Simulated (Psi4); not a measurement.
# NH2 (SMILES [NH2]) at UBHLYP/def2-TZVPPD

Aim: the vertical doublet–quartet gap of NH2 at UBHLYP/def2-TZVPPD, from 2 runs. 

The calculation is run with Psi4 1.11.

## Step 1: Starting point

The species is NH2 (3 atoms), meant as a doublet with charge 0. SMILES: `[NH2]`. The coordinates come from a PBE0-D4/def2-TZVP relaxation.

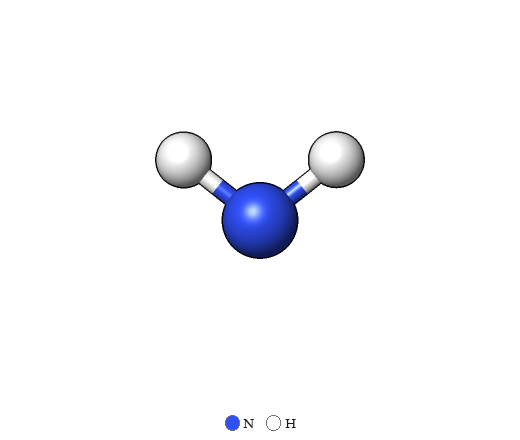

The structure, seen from a chosen angle (nitrogen blue, hydrogen white).

## Step 2: Energy and gradient at UBHLYP/def2-TZVPPD

Input file job.json:

```json
{
 "schema_name": "qcschema_input",
 "schema_version": 1,
 "molecule": {
  "schema_name": "qcschema_molecule",
  "schema_version": 2,
  "symbols": ["N", "H", "H"],
  "geometry": [0.63700778, -0.37796412, 0.31403469, 0.24708169, 1.52296808, 0.30127904, -0.88408947, -1.14498506, -0.61529483],
  "molecular_charge": 0,
  "molecular_multiplicity": 2,
  "fix_symmetry": "c1"
 },
 "driver": "gradient",
 "model": {
  "method": "bhhlyp",
  "basis": "def2-TZVPPD"
 },
 "keywords": {
  "reference": "uks",
  "puream": true,
  "e_convergence": 1e-09,
  "d_convergence": 1e-08,
  "scf_type": "pk",
  "dft_radial_points": 99,
  "dft_spherical_points": 590,
  "maxiter": 100,
  "scf_properties": ["LOWDIN_CHARGES", "MULLIKEN_CHARGES", "QUADRUPOLE"]
 }
}
```

On the command line:

```bash
$ psi4 --qcschema job.json -n 1 --memory 2200MB
```

stdout:

```text
[...]
  Running in c1 symmetry.
[...]
  Nuclear repulsion =    7.543471866975348
[...]
  Multiplicity = 2
[...]
  Nalpha       = 5
  Nbeta        = 4
[...]
    Number of basis functions: 71
[...]
   @UKS iter   1:   -55.80472545491882   -5.01319e-01   5.56941e-03 ADIIS/DIIS
[...]
   @UKS iter  10:   -55.87467908401041   -8.34888e-12   6.27872e-09 DIIS
[...]
   @S^2 Observed:                7.543584817E-01
[...]
    Orbital Energies [Eh]
    ---------------------
    Alpha Occupied:
       1A    -14.832648     2A     -0.979854     3A     -0.548310
       4A     -0.406965     5A     -0.399234
    Alpha Virtual:
       6A      0.031423     7A      0.107902     8A      0.144180
       9A      0.152737    10A      0.181620    11A      0.198628
      12A      0.207779    13A      0.267425    14A      0.321769
      15A      0.326642    16A      0.335776    17A      0.383501
      18A      0.468139    19A      0.470791    20A      0.600187
      21A      0.610063    22A      0.627102    23A      0.664444
      24A      0.740947    25A      0.831114    26A      0.940400
[...]
  @UKS Final Energy:   -55.87467908401041
   => Energetics <=
    Nuclear Repulsion Energy =              7.5434718669753478
    One-Electron Energy =                 -90.2119933258932178
    Two-Electron Energy =                  30.7233369075747333
    DFT Exchange-Correlation Energy =      -3.9294945326672748
    Empirical Dispersion Energy =           0.0000000000000000
    VV10 Nonlocal Energy =                  0.0000000000000000
    Total Energy =                        -55.8746790840104097
[...]
 Multipole Moments:
 ------------------------------------------------------------------------------------
     Multipole            Electronic (a.u.)      Nuclear  (a.u.)        Total (a.u.)
 ------------------------------------------------------------------------------------
 L = 1.  Multiply by 2.5417464519 to convert [e a0] to [Debye]
 Dipole X            :          0.2905666           -0.9230241           -0.6324575
 Dipole Y            :         -0.1555166            0.4940110            0.3384944
 Dipole Z            :         -0.0000000            0.0000000           -0.0000000
 Magnitude           :                                                    0.7173430
 L = 2.  Multiply by 1.3450342976 to convert [e a0^2] to [Debye ang]
 Quadrupole XX       :         -8.1079619            2.8840632           -5.2238988
 Quadrupole XY       :         -0.3416655            0.9284318            0.5867663
[...]
  Mulliken Charges: (a.u.)
   Center  Symbol    Alpha    Beta     Spin     Total
       1     N     4.17335  3.11606  1.05729 -0.28941
       2     H     0.41333  0.44197 -0.02864  0.14470
       3     H     0.41333  0.44197 -0.02864  0.14470
   Total alpha =  5.00000, Total beta =  4.00000, Total charge =  0.00000
  Lowdin Charges: (a.u.)
   Center  Symbol    Alpha    Beta     Spin     Total
       1     N     3.72615  2.88117  0.84498  0.39269
       2     H     0.63693  0.55941  0.07751 -0.19634
       3     H     0.63693  0.55942  0.07751 -0.19635
[...]
  -Total Gradient:
     Atom            X                  Y                   Z
    ------   -----------------  -----------------  -----------------
       1        0.010612321437    -0.005683322663    -0.000000001533
       2       -0.002284454815     0.008490034811     0.000000000767
       3       -0.008327750009    -0.002806774582     0.000000000767
[...]
```

The result, in JSON:

```text
{
 "driver": "gradient",
 "model": {
  "method": "bhhlyp",
  "basis": "def2-TZVPPD"
 },
 "success": true,
 "return_result": [0.010612321436883121, -0.005683322663063331, -1.5334703587396419e-09, -0.0022844548146621563, 0.008490034810789387, 7.667095693051282e-10, -0.00832775000941248, -0.002806774581629659, 7.667506582816941e-10],
 "properties": {
  "calcinfo_nbasis": 71,
  "calcinfo_nmo": 71,
  "calcinfo_nalpha": 5,
  "calcinfo_nbeta": 4,
  "calcinfo_natom": 3,
  "nuclear_repulsion_energy": 7.543471866975348,
  "return_energy": -55.87467908401041,
  "return_gradient": [0.010612321436883121, -0.005683322663063331, -1.5334703587396419e-09, -0.0022844548146621563, 0.008490034810789387, 7.667095693051282e-10, -0.00832775000941248, -0.002806774581629659, 7.667506582816941e-10],
  "scf_one_electron_energy": -90.21199332589322,
  "scf_two_electron_energy": 30.723336907574733,
  "scf_xc_energy": -3.9294945326672748,
  "scf_dipole_moment": [-0.6324575173494333, 0.3384944267567348, -5.175461914338713e-09],
  "scf_total_energy": -55.87467908401041,
  "scf_total_gradient": [0.010612321436883121, -0.005683322663063331, -1.5334703587396419e-09, -0.0022844548146621563, 0.008490034810789387, 7.667095693051282e-10, -0.00832775000941248, -0.002806774581629659, 7.667506582816941e-10],
  "scf_iterations": 10
 }
}
```

Wall time 25 s (1 thread of Intel Xeon at 2.50GHz (Skylake/Cascade Lake), shared host); peak memory 0.61 GiB.

## Step 3: The quartet, same level

Input file input.json:

```json
{
 "schema_name": "qcschema_input",
 "schema_version": 1,
 "molecule": {
  "schema_name": "qcschema_molecule",
  "schema_version": 2,
  "symbols": ["N", "H", "H"],
  "geometry": [0.63700778, -0.37796412, 0.31403469, 0.24708169, 1.52296808, 0.30127904, -0.88408947, -1.14498506, -0.61529483],
  "molecular_charge": 0,
  "molecular_multiplicity": 4,
  "fix_symmetry": "c1"
 },
 "driver": "gradient",
 "model": {
  "method": "bhhlyp",
  "basis": "def2-TZVPPD"
 },
 "keywords": {
  "reference": "uks",
  "puream": true,
  "e_convergence": 1e-09,
  "d_convergence": 1e-08,
  "scf_type": "pk",
  "dft_radial_points": 99,
  "dft_spherical_points": 590,
  "maxiter": 100,
  "scf_properties": ["WIBERG_LOWDIN_INDICES", "DIPOLE", "LOWDIN_CHARGES"]
 }
}
```

On the command line:

```bash
$ psi4 --qcschema input.json -n 1 --memory 2200MB
```

stdout:

```text
[...]
  Running in c1 symmetry.
[...]
  Nuclear repulsion =    7.543471866975348
[...]
  Multiplicity = 4
[...]
  Nalpha       = 6
  Nbeta        = 3
[...]
    Number of basis functions: 71
[...]
   @UKS iter   1:   -55.58992848890167   -2.86522e-01   2.25029e-03 DIIS/ADIIS
[...]
   @UKS iter  10:   -55.60220169765752   -2.44142e-11   6.41583e-09 DIIS
[...]
   @S^2 Observed:                3.753837079E+00
[...]
    Orbital Energies [Eh]
    ---------------------
    Alpha Occupied:
       1A    -15.039538     2A     -1.166619     3A     -0.701754
       4A     -0.663322     5A     -0.580303     6A     -0.119046
    Alpha Virtual:
       7A      0.042097     8A      0.074870     9A      0.105105
      10A      0.138922    11A      0.143215    12A      0.176121
      13A      0.223549    14A      0.248641    15A      0.264452
      16A      0.267956    17A      0.333550    18A      0.406703
      19A      0.412176    20A      0.501920    21A      0.521861
      22A      0.545004    23A      0.594966    24A      0.655394
      25A      0.760219    26A      0.869071    27A      0.925449
[...]
  @UKS Final Energy:   -55.60220169765752
   => Energetics <=
    Nuclear Repulsion Energy =              7.5434718669753478
    One-Electron Energy =                 -88.6095461813120409
    Two-Electron Energy =                  29.3142818660902513
    DFT Exchange-Correlation Energy =      -3.8504092494110860
    Empirical Dispersion Energy =           0.0000000000000000
    VV10 Nonlocal Energy =                  0.0000000000000000
    Total Energy =                        -55.6022016976575202
[...]
 Multipole Moments:
 ------------------------------------------------------------------------------------
     Multipole            Electronic (a.u.)      Nuclear  (a.u.)        Total (a.u.)
 ------------------------------------------------------------------------------------
 L = 1.  Multiply by 2.5417464519 to convert [e a0] to [Debye]
 Dipole X            :          1.4496715           -0.9230241            0.5266473
 Dipole Y            :         -0.7758991            0.4940110           -0.2818881
 Dipole Z            :          0.0000000            0.0000000            0.0000000
 Magnitude           :                                                    0.5973427
[...]
  -Total Gradient:
     Atom            X                  Y                   Z
    ------   -----------------  -----------------  -----------------
       1        0.016012856855    -0.008571404776    -0.000000000000
       2       -0.038633903527    -0.052939521264    -0.000000000001
       3        0.022621180784     0.061510854234     0.000000000001
[...]
```

The result, in JSON:

```text
{
 "driver": "gradient",
 "model": {
  "method": "bhhlyp",
  "basis": "def2-TZVPPD"
 },
 "success": true,
 "return_result": [0.01601285685475526, -0.008571404775754493, -9.449186690550125e-14, -0.0386339035268187, -0.05293952126351603, -1.0840207210764464e-12, 0.022621180783551242, 0.06151085423379863, 1.1572824260361195e-12],
 "properties": {
  "calcinfo_nbasis": 71,
  "calcinfo_nmo": 71,
  "calcinfo_nalpha": 6,
  "calcinfo_nbeta": 3,
  "calcinfo_natom": 3,
  "nuclear_repulsion_energy": 7.543471866975348,
  "return_energy": -55.60220169765752,
  "return_gradient": [0.01601285685475526, -0.008571404775754493, -9.449186690550125e-14, -0.0386339035268187, -0.05293952126351603, -1.0840207210764464e-12, 0.022621180783551242, 0.06151085423379863, 1.1572824260361195e-12],
  "scf_one_electron_energy": -88.60954618131204,
  "scf_two_electron_energy": 29.31428186609025,
  "scf_xc_energy": -3.850409249411086,
  "scf_dipole_moment": [0.5266473296878643, -0.28188814594913214, 4.674466593151788e-12],
  "scf_total_energy": -55.60220169765752,
  "scf_total_gradient": [0.01601285685475526, -0.008571404775754493, -9.449186690550125e-14, -0.0386339035268187, -0.05293952126351603, -1.0840207210764464e-12, 0.022621180783551242, 0.06151085423379863, 1.1572824260361195e-12],
  "scf_iterations": 10
 }
}
```

Run time: 26 s. Hardware: 1 thread of Intel Xeon at 2.50GHz (Skylake/Cascade Lake), shared host; peak memory 0.61 GiB.

## Step 4: What came out

Level: UBHLYP/def2-TZVPPD.

| quantity | value |
| --- | --- |
| doublet: total energy | -55.87468 Eh |
| doublet: dipole moment | 1.82 D |
| doublet: HOMO energy (highest over α and β) | -10.29 eV |
| doublet: LUMO energy (lowest over α and β) | -1.38 eV |
| doublet: ⟨S²⟩ | 0.754 |
| doublet: largest force on an atom | 0.619 eV/Å |
| quartet: total energy | -55.60220 Eh |
| quartet: dipole moment | 1.52 D |
| quartet: HOMO energy (highest over α and β) | -3.24 eV |
| quartet: ⟨S²⟩ | 3.754 |
| quartet: largest force on an atom | 3.370 eV/Å |
| vertical energy of the quartet above the doublet | 7.414 eV |

**Reading.** At this shape the quartet lies 7.41 eV (715 kJ/mol) above the doublet. The largest force (doublet) is 0.62 eV/Å: the shape isn't a stationary point for this species at this level. Mulliken charges (doublet) run from -0.29 on N1 to +0.14 on H2; in a basis this large or diffuse they mean little.
